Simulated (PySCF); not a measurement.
# Run report: C5H7NSSi, excited-state calculation

C5H7NSSi, SMILES [SiH3]Sc1ccccn1, computed with TDDFT B3LYP/def2-SVPD, vertical, gas phase, core orbitals frozen in the response (PySCF 2.14.0).

The geometry comes from this level: GFN2-xTB. It belongs to a series of runs on one base structure; here: B3LYP/def2-SVPD; 12 states; conv 1e-07.

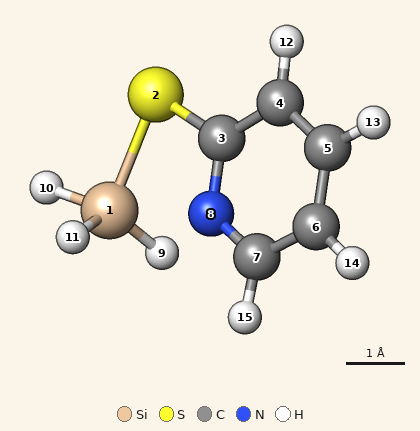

**Figure 1.** The structure as given in the input (ball-and-stick view, seen at a tilt; atoms are numbered from 1 in the order of the input). Bond lengths as drawn: C–C 1.38 to 1.40 Å, C–H 1.08 Å, C–N 1.32 to 1.33 Å, C–S 1.71 Å, H–Si 1.45 to 1.48 Å and S–Si 2.21 Å.

**The input**
```
{"job": {"kind": "uv", "xc": "B3LYP", "basis": "def2-SVPD", "nstates": 12, "ntriplets": 5, "tda": false, "scf": {"conv": 1e-07}}, "charge": 0, "multiplicity": 1}
Si     2.587670     0.170049     0.371234
S      1.700660    -1.484776    -0.794628
C      0.195896    -0.738373    -0.466102
C     -1.061388    -1.188074    -0.876577
C     -2.162960    -0.449457    -0.506997
C     -1.994668     0.707616     0.255397
C     -0.715125     1.077195     0.615217
N      0.346799     0.369784     0.260812
H      2.498909     1.396596    -0.403038
H      3.992367    -0.264949     0.249057
H      2.257428     0.002659     1.776816
H     -1.140543    -2.088241    -1.463500
H     -3.152882    -0.763510    -0.803097
H     -2.841977     1.300488     0.558712
H     -0.514600     1.960983     1.204780
```

The first line tells a small driver script what to run in PySCF; the rest is the geometry in Å.

Run on 1 CPU thread, shared host.

Launch command:
```bash
OMP_NUM_THREADS=1 python <driver script> task.json out
```

**Output**
```
final grid: 128312 points
cycle   1  E = -936.8106641555  dE =  1.273e+00  |g| = 3.350e-01  |ddm| = 1.290e+01
cycle   2  E = -936.8055195502  dE =  5.145e-03  |g| = 3.832e-01  |ddm| = 2.749e+00
cycle   3  E = -936.8404744662  dE = -3.495e-02  |g| = 7.707e-02  |ddm| = 9.063e-01
cycle   4  E = -936.8416798912  dE = -1.205e-03  |g| = 4.083e-02  |ddm| = 3.936e-01
cycle   5  E = -936.8421419636  dE = -4.621e-04  |g| = 1.251e-02  |ddm| = 1.592e-01
cycle   6  E = -936.8421761657  dE = -3.420e-05  |g| = 3.790e-03  |ddm| = 3.809e-02
cycle   7  E = -936.8421795292  dE = -3.364e-06  |g| = 1.111e-03  |ddm| = 1.175e-02
cycle   8  E = -936.8421798480  dE = -3.188e-07  |g| = 3.187e-04  |ddm| = 3.621e-03
cycle   9  E = -936.8421798726  dE = -2.458e-08  |g| = 1.122e-04  |ddm| = 9.876e-04
converged SCF energy = -936.8421798726

Static polarisability (au): isotropic 113.268, principal 72.464 114.787 152.552

Singlet excitations
state   eV       nm        f      main configurations
  1   4.1898    295.9   0.03098   H->L 0.96
  2   4.8528    255.5   0.00171   H-1->L 0.97
  3   4.9949    248.2   0.24956   H->L+1 0.94
  4   5.2461    236.3   0.00318   H->L+2 0.96
  5   5.3328    232.5   0.00058   H-1->L+1 0.97
  6   5.8595    211.6   0.01218   H->L+3 0.84, H->L+4 0.15
  7   6.0719    204.2   0.00000   H->L+4 0.82, H->L+3 0.15
  8   6.1285    202.3   0.00143   H-3->L 0.94
  9   6.2063    199.8   0.00240   H-4->L 0.56, H-2->L+1 0.29
 10   6.2746    197.6   0.00888   H-1->L+2 0.92
 11   6.5793    188.4   0.00182   H-3->L+1 0.93
 12   6.6771    185.7   0.13325   H-2->L 0.49, H-5->L 0.24, H-4->L+1 0.15

Triplet excitations (Tamm-Dancoff, eV): 3.5299 3.7672 4.4696 4.8433 5.0054
```

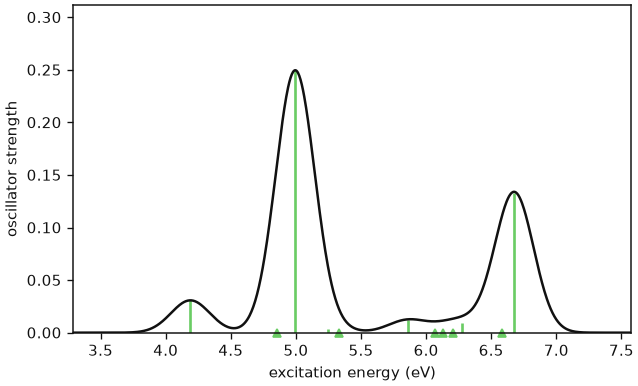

**Figure 2.** Computed excitations as sticks (degenerate states added up, dark ones marked on the axis), with a Gaussian envelope of 0.35 eV full width at half maximum, scaled to the tallest. Of the 12 states the lowest lies at 4.19 eV (f = 0.031); the strongest line is at 4.99 eV, or 248 nm (f = 0.250).

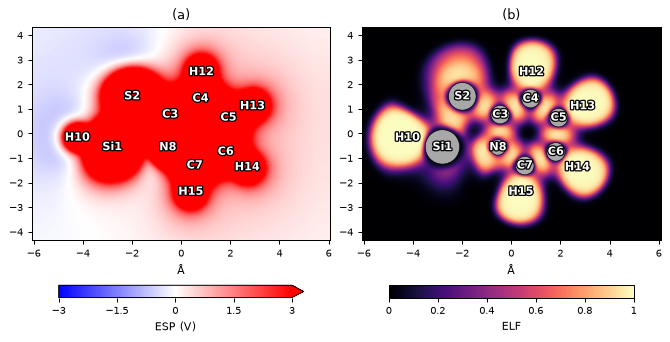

**Figure 3.** (a) electrostatic potential; (b) ELF on the plane of atoms C4, C5 and C6. Grey discs, where drawn, cover atomic cores. C–N (1.32 Å): the ELF peaks at about 0.90 between the atoms (a covalent bond). C–S (1.71 Å): the ELF peaks at about 0.95 between the atoms (a shared electron pair). Si–S (2.21 Å): the ELF peaks at about 0.95 between the atoms, which marks a covalent bond. C–H (1.08 Å): the ELF climbs to about 1 towards the hydrogen, as it does in any bond to H (a covalent bond by its length).

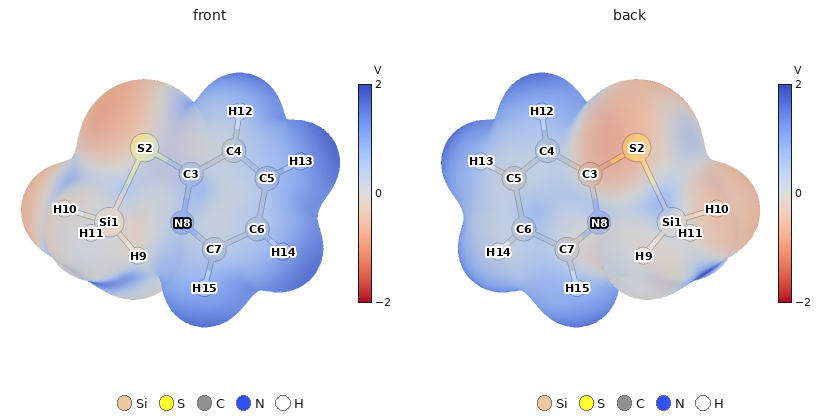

**Figure 4.** The electrostatic potential painted on the density surface at 0.004 e/bohr³, seen at a tilt and from behind; the colour scale runs from red (negative) to blue (positive). Its dipole moment is 3.86 D.

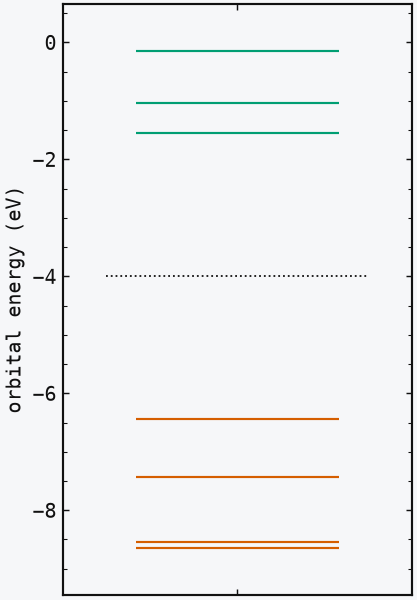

**Figure 5.** Orbital energies near the frontier; the dotted line parts filled from empty levels, and levels within 0.02 eV of each other stand side by side. Highest filled −6.45 eV, lowest empty −1.55 eV, 4.90 eV apart.

**Summary**

| quantity | value |
| --- | --- |
| outcome | converged |
| total energy | −936.842180 hartree |
| HOMO | −6.45 eV |
| LUMO | −1.55 eV |
| dipole moment | 3.86 D |
| mean polarisability | 113.27 a.u. |
| lowest singlet excitation | 4.19 eV |
| wall time | 88 s |
| peak memory | 0.95 GiB |

**Remarks**

Settings chosen away from the usual ones: B3LYP/def2-SVPD; 12 states; conv 1e-07.

Hardware: one thread of Arm Neoverse N1. The machine was shared with other jobs.
